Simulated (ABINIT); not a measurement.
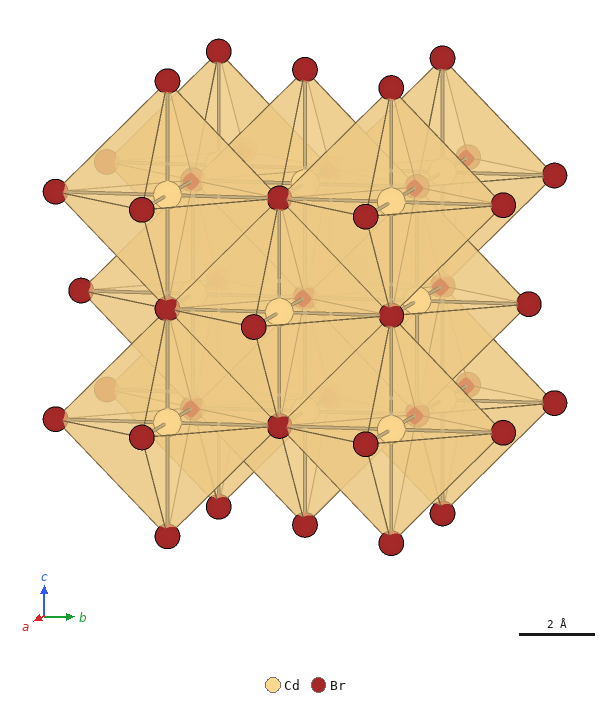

**Figure 1.** The structure (polyhedral view of the cell 4 times as large as that of the calculation, set on its symmetry axes, seen slightly off an axis; polyhedra are completed across the faces of the cell). An atom can appear more than once, as a periodic image.

## Optical-spectrum calculation, with input and output: CdBr (part 1 of 2)

CdBr (Fm-3m, 2 atoms in the cell), computed with Kohn-Sham DFT of a periodic cell, LDA, HGH LDA semicore, no spin polarisation (ABINIT 10.8.3).

The structure was made by swapping elements on the sites of another compound; it need not be a known phase.

Input file
```
# Datasets
ndtset 3

# Pseudopotentials
pp_dirpath "./"
pseudos "Cd_sc.hgh, Br.hgh"

# Structure
structure "poscar:POSCAR"
natom 2

# Plane-wave basis
ecut 53.0

# k points
ngkpt 6 6 6
nshiftk 4
shiftk
     0.5000000000     0.5000000000     0.5000000000
     0.5000000000     0.0000000000     0.0000000000
     0.0000000000     0.5000000000     0.0000000000
     0.0000000000     0.0000000000     0.5000000000
istwfk *1

# Exchange and correlation
ixc 7

# Bands and occupations
occopt 3
tsmear 0.05 eV

# SCF cycle
nstep 80

# Output
iomode 3
prteig 0
prtebands 0

# Dataset 1: ground state
nband1 14
tolvrs1 1.0e-12
prtden1 1
prtwf1 0
kptopt1 1

# Dataset 2: empty bands at fixed density
iscf2 -3
getden2 1
nband2 22
nbdbuf2 4
tolwfr2 1.0e-12
nstep2 120
prtden2 0
kptopt2 1

# Dataset 3: wave functions and velocity matrix elements in the full zone
optdriver3 8
wfk_task3 "wfk_optics_fullbz"
getwfk3 2
nband3 18
kptopt3 1
prtevk3 1
inclvkb3 2
```

File POSCAR
```
CdBr
1.0
    0.0000000000      3.0723910300      3.0723910300
    3.0723910300      0.0000000000      3.0723910300
    3.0723910300      3.0723910300      0.0000000000
Cd Br
1 1
Direct
    0.0000000000      0.0000000000      0.0000000000  Cd
    0.5000000000      0.5000000000      0.5000000000  Br
```

File optic.abi
```
&FILES
 ddkfile_1 = 'runo_DS3_1_EVK.nc',
 ddkfile_2 = 'runo_DS3_2_EVK.nc',
 ddkfile_3 = 'runo_DS3_3_EVK.nc',
 wfkfile = 'runo_DS3_WFK.nc'
/
&PARAMETERS
 broadening = 0.005512,
 domega = 0.002,
 maxomega = 0.8,
 scissor = 0.000000,
 tolerance = 0.002
/
&COMPUTATIONS
 num_lin_comp = 1,
 lin_comp = 11,
 num_nonlin_comp = 0
/
```

Hardware: 1 thread of Arm Neoverse V1, 112 GiB of memory available, shared host.

Run as:
```bash
abinit run.abi > log 2>&1
optic optic.abi > optic.log 2>&1
```

What the program printed
```
.Version 10.8.3 of ABINIT
 DATASET    1 : space group Fm -3 m (#225); Bravais cF (face-center cubic)
================================================================================
 Values of the parameters that define the memory need for DATASET  1.
     intxc =       0    ionmov =       0      iscf =       7    lmnmax =       7
     lnmax =       7     mgfft =      54  mpssoang =       3    mqgrid =    3001
     natom =       2  nloc_mem =       1    nspden =       1   nspinor =       1
    nsppol =       1      nsym =      48    n1xccc =       0    ntypat =       2
    occopt =       3   xclevel =       1
       mpw =        7267          nfft =      157464          nkpt =          28
================================================================================
================================================================================

 DATASET    2 : space group Fm -3 m (#225); Bravais cF (face-center cubic)
================================================================================
 Values of the parameters that define the memory need for DATASET  2.
     intxc =       0    ionmov =       0      iscf =      -3    lmnmax =       7
     lnmax =       7     mgfft =      54  mpssoang =       3    mqgrid =    3001
     natom =       2  nloc_mem =       1    nspden =       1   nspinor =       1
    nsppol =       1      nsym =      48    n1xccc =       0    ntypat =       2
    occopt =       3   xclevel =       1
       mpw =        7267          nfft =      157464          nkpt =          28
================================================================================
================================================================================

 DATASET    3 : space group Fm -3 m (#225); Bravais cF (face-center cubic)
================================================================================
 Values of the parameters that define the memory need for DATASET  3.
     intxc =       0    ionmov =       0      iscf =       7    lmnmax =       7
     lnmax =       7     mgfft =      54  mpssoang =       3    mqgrid =    3001
     natom =       2  nloc_mem =       1    nspden =       1   nspinor =       1
    nsppol =       1      nsym =      48    n1xccc =       0    ntypat =       2
    occopt =       3   xclevel =       1
       mpw =        7267          nfft =      157464          nkpt =          28
================================================================================
================================================================================

--------------------------------------------------------------------------------
------------- Echo of variables that govern the present computation ------------
--------------------------------------------------------------------------------
 -outvars: echo values of preprocessed input variables --------
            acell      1.0000000000E+00  1.0000000000E+00  1.0000000000E+00 Bohr
              amu      1.12411000E+02  7.99040000E+01
             ecut      5.30000000E+01 Hartree
           getden1          0
           getden2          1
           getden3          0
           getwfk1          0
           getwfk2          0
           getwfk3          2
             iscf1          7
             iscf2         -3
             iscf3          7
              ixc           7
           jdtset        1    2    3
         kptrlatt        6   -6    6     -6    6    6     -6   -6    6
          kptrlen      6.96717312E+01
            natom           2
            nband1         14
            nband2         22
            nband3         18
           nbdbuf1          0
           nbdbuf2          4
           nbdbuf3          0
           ndtset           3
            ngfft          54      54      54
             nkpt          28
            nstep1         80
            nstep2        120
            nstep3         80
             nsym          48
           ntypat           2
           occopt           3
        optdriver1          0
        optdriver2          0
        optdriver3          8
           prtden1          1
           prtden2          0
           prtden3          1
        prtebands           0
           prteig           0
           prtevk1          0
           prtevk2          0
           prtevk3          1
            prtwf1          0
            prtwf2          1
            prtwf3          1
            rprim      0.0000000000E+00  5.8059775984E+00  5.8059775984E+00
                       5.8059775984E+00  0.0000000000E+00  5.8059775984E+00
                       5.8059775984E+00  5.8059775984E+00  0.0000000000E+00
           shiftk      5.00000000E-01  5.00000000E-01  5.00000000E-01
          spgroup         225
           tolvrs1     1.00000000E-12
           tolvrs2     0.00000000E+00
           tolvrs3     0.00000000E+00
           tolwfr1     0.00000000E+00
           tolwfr2     1.00000000E-12
           tolwfr3     0.00000000E+00
           tsmear      1.83746611E-03 Hartree
            typat      1  2
         wfk_task1          0
         wfk_task2          0
         wfk_task3          7
           xangst      0.0000000000E+00  0.0000000000E+00  0.0000000000E+00
                       3.0723910300E+00  3.0723910300E+00  3.0723910300E+00
            xcart      0.0000000000E+00  0.0000000000E+00  0.0000000000E+00
                       5.8059775984E+00  5.8059775984E+00  5.8059775984E+00
             xred      0.0000000000E+00  0.0000000000E+00  0.0000000000E+00
                       5.0000000000E-01  5.0000000000E-01  5.0000000000E-01
            znucl       48.00000   35.00000

================================================================================

 chkinp: Checking input parameters for consistency, jdtset=   1.

 chkinp: Checking input parameters for consistency, jdtset=   2.

 chkinp: Checking input parameters for consistency, jdtset=   3.

================================================================================
== DATASET  1 ==================================================================

--- !DatasetInfo
iteration_state: {dtset: 1, }
dimensions: {natom: 2, nkpt: 28, mband: 14, nsppol: 1, nspinor: 1, nspden: 1, mpw: 7267, }
cutoff_energies: {ecut:  53.0, pawecutdg:  -1.0, }
electrons: {nelect:   1.90000000E+01, charge:   0.00000000E+00, occopt:   3.00000000E+00, tsmear:   1.83746611E-03, }
meta: {optdriver: 0, ionmov: 0, optcell: 0, iscf: 7, paral_kgb: 0, }
...

 Exchange-correlation functional for the present dataset will be:
  LDA: Perdew-Wang 92 LSD fit to Ceperley-Alder data - ixc=7
  J.P.Perdew and Y.Wang, PRB 45, 13244 (1992)

 Real(R)+Recip(G) space primitive vectors, cartesian coordinates (Bohr,Bohr^-1):
 R(1)=  0.0000000  5.8059776  5.8059776  G(1)= -0.0861181  0.0861181  0.0861181
 R(2)=  5.8059776  0.0000000  5.8059776  G(2)=  0.0861181 -0.0861181  0.0861181
 R(3)=  5.8059776  5.8059776  0.0000000  G(3)=  0.0861181  0.0861181 -0.0861181
 Unit cell volume ucvol=  3.9143176E+02 bohr^3
 Angles (23,13,12)=  6.00000000E+01  6.00000000E+01  6.00000000E+01 degrees

 getcut: wavevector=  0.0000  0.0000  0.0000  ngfft=  54  54  54
         ecut(hartree)=     53.000   => boxcut(ratio)=   2.00747

--- Pseudopotential description ------------------------------------------------
- pspini: atom type   1  psp file is ./Cd_sc.hgh
  48.00000  12.00000     10605                znucl, zion, pspdat
    3    1    2    0      2001   0.00000      pspcod,pspxc,lmax,lloc,mmax,r2well

 pspatm : COMMENT -
  the projectors are not normalized,
  so that the KB energies are not consistent with
  definition in PRB44, 8503 (1991).
  However, this does not influence the results obtained hereafter.

- pspini: atom type   2  psp file is ./Br.hgh
  35.00000   7.00000     10605                znucl, zion, pspdat
    3    1    2    0      2001   0.00000      pspcod,pspxc,lmax,lloc,mmax,r2well

 pspatm : COMMENT -
  the projectors are not normalized,
  so that the KB energies are not consistent with
  definition in PRB44, 8503 (1991).
  However, this does not influence the results obtained hereafter.

   7.60894109E+02                                ecore*ucvol(ha*bohr**3)
--------------------------------------------------------------------------------

================================================================================

--- !BeginCycle
iteration_state: {dtset: 1, }
solver: {iscf: 7, nstep: 80, nline: 4, wfoptalg: 0, }
tolerances: {tolvrs: 1.00E-12, }
...

     iter   Etot(hartree)      deltaE(h)  residm     vres2
 ETOT  1  -58.388802629394    -5.839E+01 6.195E-01 7.894E+03
 ETOT  2  -59.457248825654    -1.068E+00 9.176E-03 6.095E+02
 ETOT  3  -59.557663680702    -1.004E-01 4.507E-03 7.915E+01
 ETOT  4  -59.563540749523    -5.877E-03 2.422E-04 2.114E+00
 ETOT  5  -59.563596781405    -5.603E-05 8.886E-05 3.981E-01
 ETOT  6  -59.563636117502    -3.934E-05 5.143E-05 3.153E-02
 ETOT  7  -59.563638718612    -2.601E-06 1.313E-05 1.370E-05
 ETOT  8  -59.563638719432    -8.194E-10 8.148E-06 3.861E-07
 ETOT  9  -59.563638719472    -4.005E-11 2.050E-06 1.724E-09
 ETOT 10  -59.563638719470     1.329E-12 1.281E-06 7.141E-12
 ETOT 11  -59.563638719474    -3.212E-12 3.242E-07 2.493E-13

 At SCF step   11       vres2   =  2.49E-13 < tolvrs=  1.00E-12 =>converged.

 Cartesian components of stress tensor (hartree/bohr^3)
  sigma(1 1)=  1.01687196E-04  sigma(3 2)=  0.00000000E+00
  sigma(2 2)=  1.01687196E-04  sigma(3 1)=  0.00000000E+00
  sigma(3 3)=  1.01687196E-04  sigma(2 1)=  0.00000000E+00
```

Run time: the ABINIT run behind this (2 atoms in its input) took 5.6 min (wall time) on one thread of Arm Neoverse V1. The machine was shared with other jobs.
